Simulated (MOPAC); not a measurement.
# Run report: C₂H₆FSi, single-point calculation

The run: single-point calculation of C₂H₆FSi, multiplicity 2. Method and program: PM7, ROHF, dispersion built in (MOPAC 23.2.5).

The geometry was optimised with PM7.

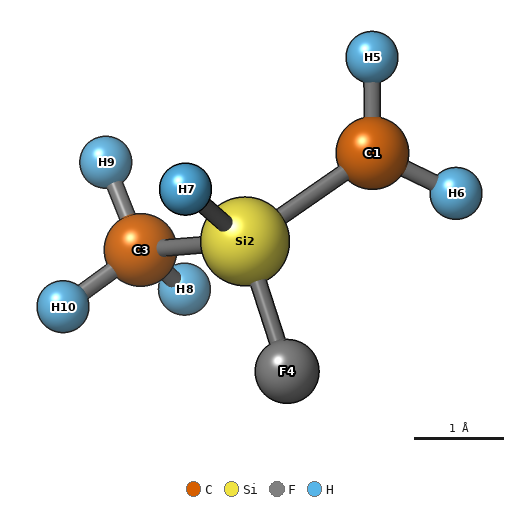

*The structure as given in the input (ball-and-stick view, seen at a tilt; atoms are numbered from 1 in the order of the input).*

Bond lengths as drawn: C–H 1.08 to 1.11 Å, C–Si 1.80 to 1.86 Å, F–Si 1.58 Å and H–Si 1.46 Å.

## Key numbers

```csv
quantity,value
outcome,converged
heat of formation,−84.15 kcal/mol
basis functions,27
dipole moment,2.30 D
hardware,"1 thread of Arm Neoverse V2, 128 GiB of memory available, shared host"
peak memory,0.073 GiB
```

MOPAC's energies along a path are heats of formation.

## Input (mol.mop)
```
doublet rhf 1scf pm7 aux(precision=9) threads=1
energy of C2H6FSi

C     -1.067572 +1     1.271950 +1    -0.228142 +1
Si    -0.125391 +1    -0.205611 +1    -0.657095 +1
C      0.920389 +1    -0.726027 +1     0.785695 +1
F     -1.125503 +1    -1.380187 +1    -0.987174 +1
H     -0.648271 +1     2.265186 +1    -0.209178 +1
H     -2.112075 +1     1.219021 +1     0.046345 +1
H      0.723186 +1     0.061708 +1    -1.817265 +1
H      0.292361 +1    -0.930201 +1     1.676256 +1
H      1.661659 +1     0.039421 +1     1.079738 +1
H      1.481389 +1    -1.655849 +1     0.566025 +1
```

Launch command:
```bash
mopac mol.mop
```

## What the program printed
```
MOPAC v23.2.5
PM7 CALCULATION RESULTS

 *  PM7        - The PM7 Hamiltonian to be used
 *  DOUBLET    - SPIN STATE DEFINED AS A DOUBLET
 *  RHF        - RESTRICTED HARTREE-FOCK CALCULATION
 *  1SCF       - DO 1 SCF AND THEN STOP
 *  THREADS=1  - MULTI-THREADING NOT USED
 *  AUX        - OUTPUT AUXILIARY INFORMATION
doublet rhf 1scf pm7 aux(precision=9) threads=1
 energy of C2H6FSi

   ATOM   CHEMICAL          X               Y               Z
  NUMBER   SYMBOL      (ANGSTROMS)     (ANGSTROMS)     (ANGSTROMS)

     1       C         -1.06757200  *   1.27195000  *  -0.22814200  *
     2      Si         -0.12539100  *  -0.20561100  *  -0.65709500  *
     3       C          0.92038900  *  -0.72602700  *   0.78569500  *
     4       F         -1.12550300  *  -1.38018700  *  -0.98717400  *
     5       H         -0.64827100  *   2.26518600  *  -0.20917800  *
     6       H         -2.11207500  *   1.21902100  *   0.04634500  *
     7       H          0.72318600  *   0.06170800  *  -1.81726500  *
     8       H          0.29236100  *  -0.93020100  *   1.67625600  *
     9       H          1.66165900  *   0.03942100  *   1.07973800  *
    10       H          1.48138900  *  -1.65584900  *   0.56602500  *

          CARTESIAN COORDINATES

    NO.       ATOM           X           Y           Z

     1         C         -1.0676      1.2719     -0.2281
     2        Si         -0.1254     -0.2056     -0.6571
     3         C          0.9204     -0.7260      0.7857
     4         F         -1.1255     -1.3802     -0.9872
     5         H         -0.6483      2.2652     -0.2092
     6         H         -2.1121      1.2190      0.0463
     7         H          0.7232      0.0617     -1.8173
     8         H          0.2924     -0.9302      1.6763
     9         H          1.6617      0.0394      1.0797
    10         H          1.4814     -1.6558      0.5660

           Empirical Formula: C2 H6 Si F  =    10 atoms

      MOLECULAR POINT GROUP   :   C1

 DOUBLET STATE CALCULATION

      THERE ARE   12 DOUBLY FILLED LEVELS

      RHF CALCULATION, NO. OF DOUBLY OCCUPIED LEVELS = 12

                       NO. OF SINGLY OCCUPIED LEVELS =    1

 -------------------------------------------------------------------------------
 doublet rhf 1scf pm7 aux(precision=9) threads=1
 energy of C2H6FSi

     1SCF WAS SPECIFIED, SO BFGS WAS NOT USED
     SCF FIELD WAS ACHIEVED

                              PM7 CALCULATION

          FINAL HEAT OF FORMATION =        -84.14806 KCAL/MOL =    -352.07549 KJ/MOL

          COSMO AREA              =        114.86 SQUARE ANGSTROMS
          COSMO VOLUME            =        103.29 CUBIC ANGSTROMS

          IONIZATION POTENTIAL    =          9.898414 EV          STATE:   1 DOUBLET A
          HOMO (SOMO) LUMO (EV)   =      -12.081 ( -5.074)  1.058
          NO. OF FILLED LEVELS    =         12
          AND NO. OF OPEN LEVELS  =          1
          MOLECULAR WEIGHT        =         77.1533         POINT GROUP:  C1

          MOLECULAR DIMENSIONS (Angstroms)

            Atom       Atom       Distance
            H    10    H     6     4.63119
            H     8    H     7     3.59453
            H     5    F     4     3.29570

          SCF CALCULATIONS        =          1

          WALL-CLOCK TIME         =      0.008 SECONDS
          COMPUTATION TIME        =      0.008 SECONDS

   ATOM   CHEMICAL          X               Y               Z
  NUMBER   SYMBOL      (ANGSTROMS)     (ANGSTROMS)     (ANGSTROMS)

     1       C         -1.06757200  *   1.27195000  *  -0.22814200  *
     2      Si         -0.12539100  *  -0.20561100  *  -0.65709500  *
     3       C          0.92038900  *  -0.72602700  *   0.78569500  *
     4       F         -1.12550300  *  -1.38018700  *  -0.98717400  *
     5       H         -0.64827100  *   2.26518600  *  -0.20917800  *
     6       H         -2.11207500  *   1.21902100  *   0.04634500  *
     7       H          0.72318600  *   0.06170800  *  -1.81726500  *
     8       H          0.29236100  *  -0.93020100  *   1.67625600  *
     9       H          1.66165900  *   0.03942100  *   1.07973800  *
    10       H          1.48138900  *  -1.65584900  *   0.56602500  *

                             CARTESIAN COORDINATES

   1    C       -1.067572000     1.271950000    -0.228142000
   2   Si       -0.125391000    -0.205611000    -0.657095000
   3    C        0.920389000    -0.726027000     0.785695000
   4    F       -1.125503000    -1.380187000    -0.987174000
   5    H       -0.648271000     2.265186000    -0.209178000
   6    H       -2.112075000     1.219021000     0.046345000
   7    H        0.723186000     0.061708000    -1.817265000
   8    H        0.292361000    -0.930201000     1.676256000
   9    H        1.661659000     0.039421000     1.079738000
  10    H        1.481389000    -1.655849000     0.566025000

           Empirical Formula: C2 H6 Si F  =    10 atoms

      MOLECULAR POINT GROUP   :   C1

                  EIGENVALUES
 -39.95899 -25.85841 -23.52679 -16.19431 -15.88659 -15.74034 -14.92769 -14.23381
 -13.96220 -13.60836 -12.20681 -12.08125  -5.07361   1.05756   1.49382   2.20830
   5.44722   5.46316   5.85607   6.20449   6.60872   7.02163  22.76518  22.80047
  23.19697  23.73831  24.04065

              NET ATOMIC CHARGES AND DIPOLE CONTRIBUTIONS

  ATOM NO.   TYPE          CHARGE      No. of ELECS.   s-Pop       p-Pop       d-Pop
    1          C          -0.356545        4.3565     1.13763     3.21892
    2         Si           0.340551        3.6594     0.83391     2.57235     0.25319
    3          C          -0.557181        4.5572     1.04687     3.51031
    4          F          -0.345286        7.3453     1.92161     5.42367
    5          H           0.150642        0.8494     0.84936
    6          H           0.156691        0.8433     0.84331
    7          H           0.092188        0.9078     0.90781
    8          H           0.174248        0.8258     0.82575
    9          H           0.169840        0.8302     0.83016
   10          H           0.174851        0.8251     0.82515
 DIPOLE           X         Y         Z       TOTAL
 POINT-CHG.     2.133     2.164     0.688     3.115
 HYBRID        -0.808    -0.690     0.474     1.164
 SUM            1.324     1.475     1.163     2.298

          ATOMIC ORBITAL ELECTRON POPULATIONS

     Atom    s        px        py        pz      x^2-y^2     xz        z^2       yz        xy
    1  C   1.13763   1.12047   1.11755   0.98090
    2 Si   0.83391   0.82751   0.72927   1.01558   0.05239   0.05918   0.04015   0.04119   0.06028
    3  C   1.04687   1.17002   1.17233   1.16796
    4  F   1.92161   1.77724   1.71763   1.92881
    5  H   0.84936
    6  H   0.84331
    7  H   0.90781
    8  H   0.82575
    9  H   0.83016
   10  H   0.82515

 *                    *
 * JOB ENDED NORMALLY *
 *                    *

 TOTAL JOB TIME:             0.02 SECONDS

 == MOPAC DONE ==
```
